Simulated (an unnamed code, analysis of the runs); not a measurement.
# Scatterers in a linear Ag chain, part 5 of 5

Which defect blocks the current most, and in which spin?

unnamed code; DFT PBEsol, plane waves, PAW; relaxation of a chain's period (the session's first sound run).

So far, conductance of the junction (G₀): step 5 (transmission between the leads, 12 atoms, spin none, defect …) 0.374. Also absolute moment (μB): step 7 (relaxation of the scattering region, 14 atoms, spin …) 1.65.

## 8. The open system, 14 atoms, spin collinear, defect OO set into the chain

This step: DFT PBEsol, plane waves, PAW; transmission of a junction in a chain (unnamed code).

The transmission is computed for this geometry, now with spin, unlike the transmission run before, since moments are present or seeded here.

File input.yaml:

```yaml
crystal:
  lattice:
    - [7.5, 0.0, 0.0]
    - [0.0, 7.5, 0.0]
    - [0.0, 0.0, 33.7617076455]
  atoms:
    - { symbol: Ag, position: [0.5, 0.5, 0.0] }
    - { symbol: Ag, position: [0.5, 0.5, 0.076886187] }
    - { symbol: Ag, position: [0.5, 0.5, 0.153772374] }
    - { symbol: Ag, position: [0.5, 0.5, 0.230658561] }
    - { symbol: Ag, position: [0.5442790392, 0.5, 0.3093445774] }
    - { symbol: Ag, position: [0.4345030094, 0.5, 0.3847985085] }
    - { symbol: Ag, position: [0.5196171688, 0.5, 0.4604273957] }
    - { symbol: Ag, position: [0.510327107, 0.5, 0.6164105641] }
    - { symbol: Ag, position: [0.5929059565, 0.5, 0.6922954804] }
    - { symbol: Ag, position: [0.5, 0.5, 0.769341439] }
    - { symbol: Ag, position: [0.5, 0.5, 0.846227626] }
    - { symbol: Ag, position: [0.5, 0.5, 0.923113813] }
    - { symbol: O, position: [0.5762318289, 0.5, 0.5252209001], spin: 0.36 }
    - { symbol: O, position: [0.4522085018, 0.5, 0.5515215277], spin: 0.36 }
magnetization:
  spin_polarized: true
kpoints:
  mp_grid: { grid: [1, 1, 4] }
scf:
  occupations: { method: fermi_dirac, width: 0.05 }
hamiltonian:
  xc: pbesol
output:
  transmission:
    e_range: [-2, 2]
    de: 0.035
    kmesh: [1, 1]
    reduced_basis: true
    leads: [[11, 0]]
  dos: { projected: true, e_range: [-4, 3] }
  write_potential: true
  write_density: true
  volumetric_format: npy
```

Started as:

```console
dft run input.yaml --threads 4 --pin off --max-ram 8192MiB --backend cpu --events-out ev --progress --plain --runs-dir out
```

Numbers of over 12 decimals in the logs are rounded to 6 here.

Log:

```text
[...]
Crystal: 14 atoms, lattice volume = 1899.096 Å³
Basis set: ecut = 420 eV, 37177 PW (Γ)
Bands: 145, of which v1, the nominal top of the filled ones, is band 120 counted from 1 (119 counted from 0)
Symmetry: 2 space group operations
[...]
k-points: 3 of 4 (time reversal used)
[...]
Starting moments: Σ|m| = 0.72 μB on 2 of 14 sites
[...]
SCF iter   1: F=—  HF=-91365.259145 eV  |F-HF|=—  |Δ(HF+E_count)|=         —  Δρ=1.58e-2 (↑1.11e-2 ↓1.58e-2)  dr2=2.18e1  dr2_m=2.06e-1  M=0.005 μB ∫|m|=0.120 μB  β_m=0.30  ethr=3.10e-3  ⟨swp⟩=8.3  Hψ=3878  notcnv=0  defer=20
[...]
SCF iter  26: F=-91362.815912 eV  HF=-91362.815912 eV  |F-HF|=5.31e-8  |Δ(HF+E_count)|=   1.95e-9  Δρ=4.61e-7 (↑4.61e-7 ↓4.17e-7)  dr2=5.94e-8  dr2_m=2.59e-9  M=1.478 μB ∫|m|=1.757 μB  ethr=8.65e-12  ⟨swp⟩=1.0  Hψ=2071  notcnv=0
SCF 1 converged in 26 iterations: F = -91362.815912 eV  dr2 = 5.94e-8
[...]
transmission: 86 of 516 steps passed
transmission: 129 of 516 steps passed
[...]
transmission: 516 of 516 steps passed
[...]
SCF converged after 26 iterations
Magnetization: 1.4777 μB (120.7389 up, 119.2611 down)
Absolute magnetization: 1.7638 μB (∫|ρ↑−ρ↓|, with the PAW one-centre terms)
[...]
Per-site moments (μB) at R_I (Å): [(0.00369589, 1.070771), (0.004062, 1.070771), (0.00202181, 1.070771), (0.00631381, 1.070771), (0.00141251, 1.104343), (0.012732, 1.085678), (0.027437, 0.919202), (0.027098, 0.921404), (0.013631, 1.087268), (0.00136926, 1.070771), (0.00622139, 1.070771), (0.00249986, 1.070771), (0.366273, 0.530458), (0.366697, 0.530458)]
Free energy (F): -91362.815912 eV
[...]
Internal energy: -91362.759643 eV  (E = F + TS)
E sigma→0 (E₀):  -91362.787778 eV
Entropy (-TS):   -0.056270 eV (-4.019 meV/atom)
Fermi energy:    -2.726753 eV
[...]
--- Band table (eV; the first three rows and the last of 6) ---
  k-point 0 ↑: bands = [... 116 lower, -3.6800, -3.5253, -3.4286, -3.0941, -2.8085, -2.2746, -1.7076, -0.9485, ... 21 higher]
  k-point 1 ↑: bands = [... 116 lower, -3.6603, -3.5599, -3.3946, -3.1223, -2.7804, -2.3001, -1.6821, -0.9748, ... 21 higher]
  k-point 2 ↑: bands = [... 116 lower, -3.6261, -3.6033, -3.3652, -3.1509, -2.7532, -2.3260, -1.6567, -1.0011, ... 21 higher]
  k-point 2 ↓: bands = [... 116 lower, -3.4395, -3.1215, -3.0441, -2.5795, -2.3115, -2.2797, -1.5920, -0.9752, ... 21 higher]
--- Transmission ---
  basis      : 497 plane waves across, 43 finite elements along
  points     : 1, standing for a mesh of 1 x 1
[...]
filled         : 24.1 meV under the level at which it is neutral
    channels       : 1.000000e0 up, 1.000000e0 down
[...]
junction   : crystal 0 to crystal 0, 0.60 to 31.77 Å
    transmission   : 4.163704e-2 up, 6.079487e-1 down
    error estimate : 5.376153e-6 up, 7.421686e-5 down from the reduction of the transverse basis, at the most 3.121202e-4 at -2.000000 eV
    conductance    : 4.4482e13 S/m² at 300 K (4.4431e13 on every other energy)
[...]
resistance     : 9.2422e-3 Ω µm² beyond half of each lead's own
```

The job ended after 98 s (4 threads of Intel Xeon 6975P-C (Granite Rapids), shared host; peak memory 4.8 GiB).

Numbers from this step:

| Property | Result |
| --- | --- |
| energy at zero smearing | -91362.7878 eV |
| total moment | 1.478 μB |
| absolute moment | 1.764 μB |
| transmission at the energy nearest the Fermi level, spin up | 0.04164 |
| transmission at the energy nearest the Fermi level, spin down | 0.6079 |
| channels at the energy nearest the Fermi level, spin up | 1 |
| channels at the energy nearest the Fermi level, spin down | 1 |
| step of the lead's Hamiltonian | 29.2 meV |
| conductance of the junction | 0.3229 G₀ |

The transmission by energy, zero at the Fermi level:

```csv
energy (eV),spin up,spin down
-2.000,0.601,0.672
-1.790,0.00331,0.00328
-1.615,1.2e-6,2.8e-7
-1.405,0,0
-1.195,0,0
-0.985,0.173,0.00613
-0.845,0.952,0.0212
-0.810,0.684,0.0265
-0.600,0.122,0.115
-0.390,0.0832,0.593
-0.250,0.0689,0.998
-0.215,0.0648,0.983
-0.005,0.0416,0.608
0.205,0.0279,0.346
0.415,0.0211,0.183
0.590,0.0180,0.111
0.800,0.0156,0.0704
1.010,0.0142,0.0518
1.185,0.0134,0.0437
1.395,0.0130,0.0382
1.605,0.0129,0.0346
1.815,0.0130,0.0319
```

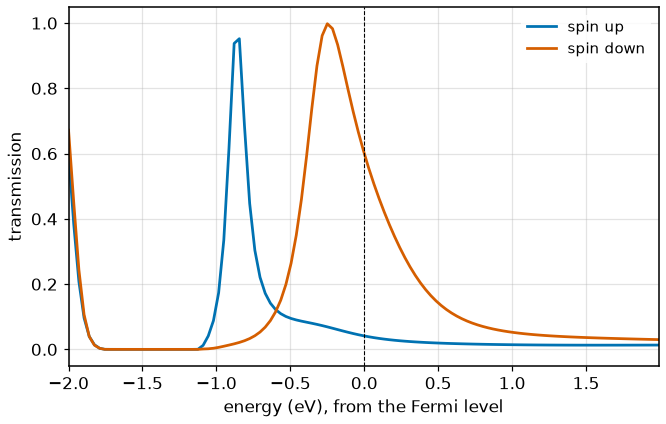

Transmission against energy.

The open channels of the lead by energy, zero at the Fermi level:

| energy (eV) | spin up | spin down |
| --- | --- | --- |
| -2.000 | 3 | 3 |
| -1.510 | 0 | 0 |
| -0.985 | 1 | 1 |
| -0.495 | 1 | 1 |
| -0.005 | 1 | 1 |
| 0.485 | 1 | 1 |
| 1.010 | 1 | 1 |
| 1.500 | 1 | 1 |

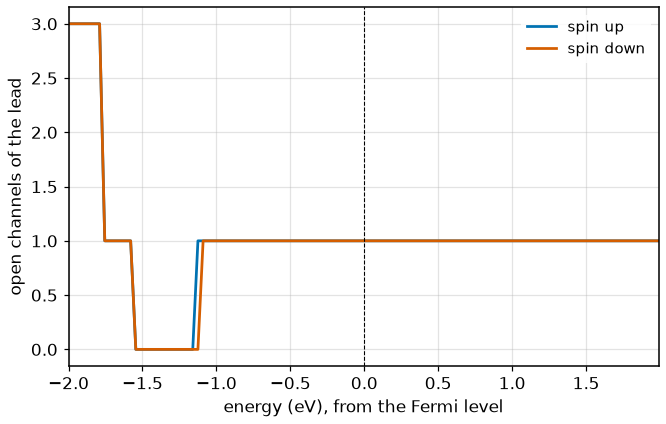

Open channels of the lead, plotted against energy.

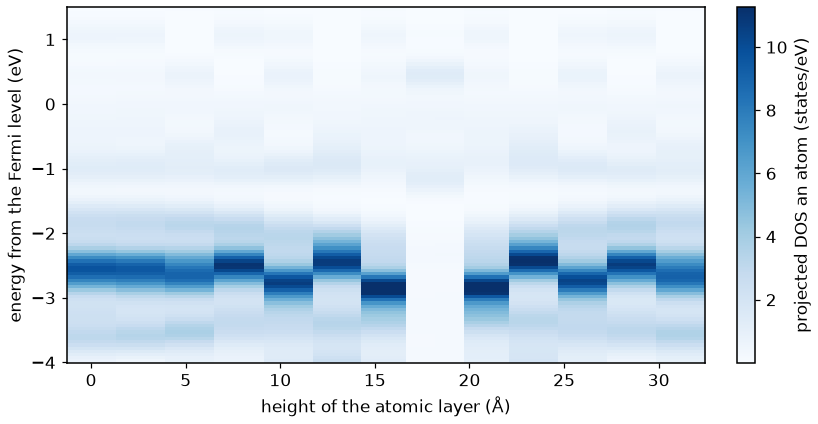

Projected DOS an atom over height of the atomic layer and energy from the Fermi level. Layers: Ag Ag Ag Ag Ag Ag Ag O O Ag Ag Ag Ag Ag (hydrogen named only where alone); broadened by a Gaussian of 0.15 eV, since few k-points sample the long cell.

Site moment by atom:

| atom | site moment (μB) |
| --- | --- |
| Ag1 | 0.004 |
| Ag2 | 0.004 |
| Ag3 | 0.002 |
| Ag4 | 0.006 |
| Ag5 | 0.001 |
| Ag6 | 0.013 |
| Ag7 | 0.027 |
| Ag8 | 0.027 |
| Ag9 | 0.014 |
| Ag10 | 0.001 |
| Ag11 | 0.006 |
| Ag12 | 0.002 |
| O13 | 0.366 |
| O14 | 0.367 |

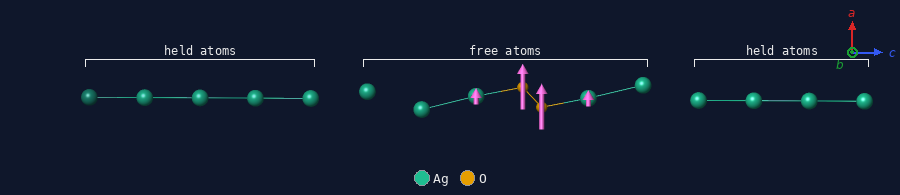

Site moment as arrows, the longest 0.367 μB. Up and down stand for the sign. Arrows give size and sign along the axis of quantisation, drawn up and down the page. Each arrow also spans its atom, so small moments look longer than they are. Some periodic images of atoms are drawn too.

The conductance is 0.323 G₀, with 1 spin-up and 1 spin-down channels open in the lead. The lead's Hamiltonian steps by 29.2 meV, which the program calls too much for a lead. The largest term of the program's error estimate is 15 %.

## 9. Conductance and thermopower from T(E), 14 atoms

This step: Landauer integrals over the computed T(E), interpolated linearly between its energies (analysis of the runs above).

Numbers from this step:

- conductance at 300 K, interpolated from T(E): 0.3231 G₀
- thermopower at 300 K: 18.70 μV/K
- Lorenz number over L0: 1.005
- spin polarisation of the transmission: -87.15 %

T(E) held rigid; rough near sharp steps of T(E). Table of conductance at 300 K by shift of the leads' level:

```csv
shift of the leads' level (eV),conductance at 300 K (G₀)
-1.0,0.0953
-0.8,0.321
-0.6,0.127
-0.4,0.324
-0.2,0.501
0.0,0.323
0.2,0.191
0.4,0.108
0.6,0.0639
0.8,0.0433
1.0,0.0334
1.2,0.0284
1.4,0.0256
1.6,0.0238
```

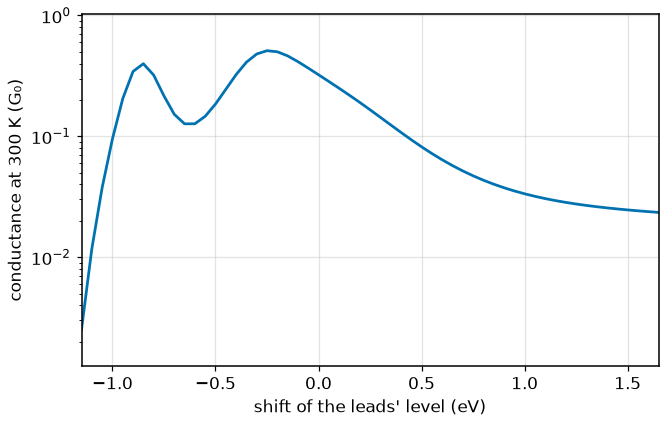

Conductance at 300 K, plotted against shift of the leads' level.

T(E) held rigid; rough near sharp steps of T(E). Table of thermopower at 300 K by shift of the leads' level:

```
shift of the leads' level (eV)  thermopower at 300 K (μV/K)
                          -1.0                         -126
                          -0.8                         43.3
                          -0.6                        -11.1
                          -0.4                        -37.5
                          -0.2                         7.11
                           0.0                         18.7
                           0.2                         20.3
                           0.4                         20.9
                           0.6                         17.0
                           0.8                         11.8
                           1.0                         7.56
                           1.2                         4.75
                           1.4                         3.11
                           1.6                         2.24
```

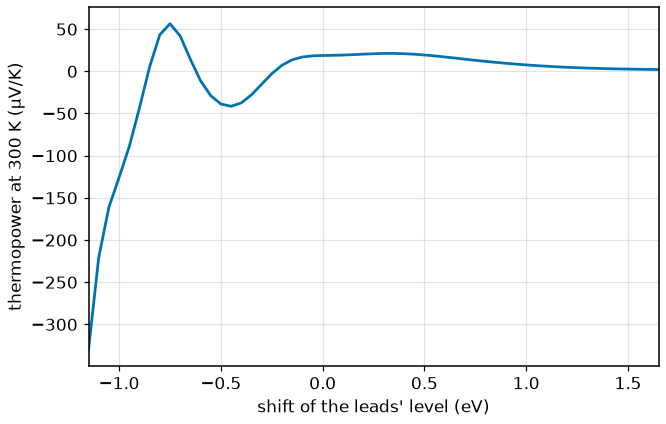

Thermopower at 300 K against shift of the leads' level.

The two levels move by half the bias each and T(E) is held rigid. Current from the zero-bias T(E) against bias:

```csv
bias (V),current from the zero-bias T(E) (μA)
0.000,0
0.100,2.51
0.200,5.06
0.300,7.66
0.400,10.3
0.500,13.0
0.600,15.5
0.700,17.8
0.800,19.6
0.900,21.1
1.000,22.3
1.100,23.2
1.200,24.0
1.300,24.7
1.400,25.5
1.500,26.4
1.600,27.6
1.700,29.2
1.800,30.8
1.900,32.0
2.000,32.7
```

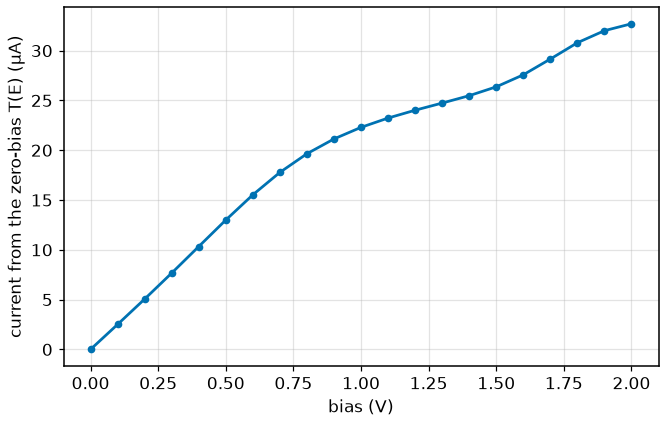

Current from the zero-bias T(E) against bias.

The thermopower is 18.7 μV/K. The Lorenz ratio is 1.00, where the Wiedemann-Franz law gives 1. Moving the level by up to 0.1 eV either way gives 17 to 19 μV/K.

## 10. What came out

```json
{
  "conductance of the perfect wire": "1.000 G₀",
  "conductance, one Ag replaced by K": "0.374 G₀",
  "thermopower, one Ag replaced by K": "-1.99 μV/K",
  "conductance, OO set into the chain": "0.323 G₀",
  "thermopower, OO set into the chain": "18.7 μV/K",
  "spin polarisation of T at the Fermi level, OO set into the chain": "-87.2 %"
}
```

**Reading.** The lowest conductance comes with OO set into the chain (0.323 G₀) and the highest with one Ag replaced by K (0.374 G₀); the error terms are large enough to blur that order. With one Ag replaced by K, 37 % of the conductance of that run's own lead (1.000 G₀) is left. With OO set into the chain, 32 % of the conductance of that run's own lead (1.000 G₀) is left. Transport is coherent and elastic here: the atoms are frozen, so scattering by vibrations plays no part. With OO set into the chain several atoms of the wire itself moved far in the relaxation, so the changed stretch between the held leads may scatter as well as the defect. No search over magnetic orders was made; another may lie lower. In 2 runs the program finds the step of the lead's Hamiltonian too large, so longer leads may change the transmission. One term of the program's error estimate for a conductance, of a junction or of the perfect wire, reaches 15 % in this session. The lead's cell of one atom keeps the chain straight and evenly spaced; a zigzag or dimerised form may lie lower.

[Logs are printed without paths, hosts, clocks, repeated set-up lines and the standing remarks that a program may print on its own settings, such as how far it seeks lower states.]

[Hosts, paths, dates, database ids (printed as entryN), source tags and the programs' standing remarks are cut or masked in the printed files.]
